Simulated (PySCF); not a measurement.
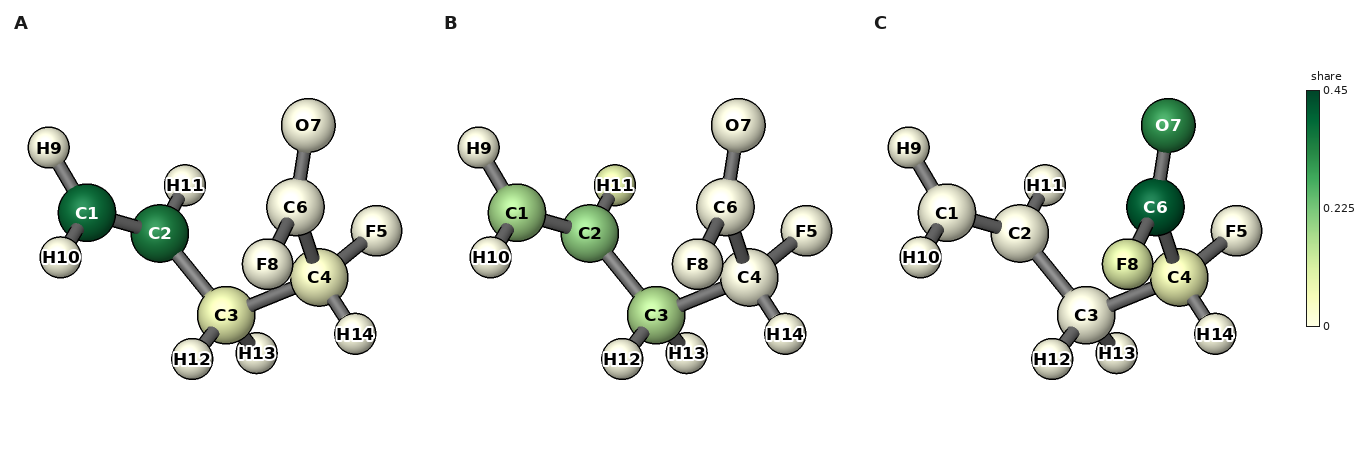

Each panel colours the atoms by their Löwdin share in one orbital (up to four of the largest shares; other atoms are shown as zero). Geometry: a distorted geometry made from a computed GFN2-xTB structure, not a minimum. Level of theory: B3LYP/def2-SVPD (PySCF 2.14.0).

### The panels show the HOMO−2, HOMO, LUMO, in some order. Which is which?

A: HOMO, −7.96 eV; C1 0.38, C2 0.35, C3 0.07, C4 0.04
B: HOMO−2, −9.92 eV; C2 0.20, C1 0.18, C3 0.16, H11 0.08
C: LUMO, −1.56 eV; C6 0.40, O7 0.32, F8 0.09, C4 0.06

Cost: the TDDFT B3LYP/def2-SVPD run behind this (14 atoms in its input) took 63 s on one thread of Arm Neoverse N1, with a peak memory of 0.86 GiB. The host was shared with other jobs, which can slow a run.
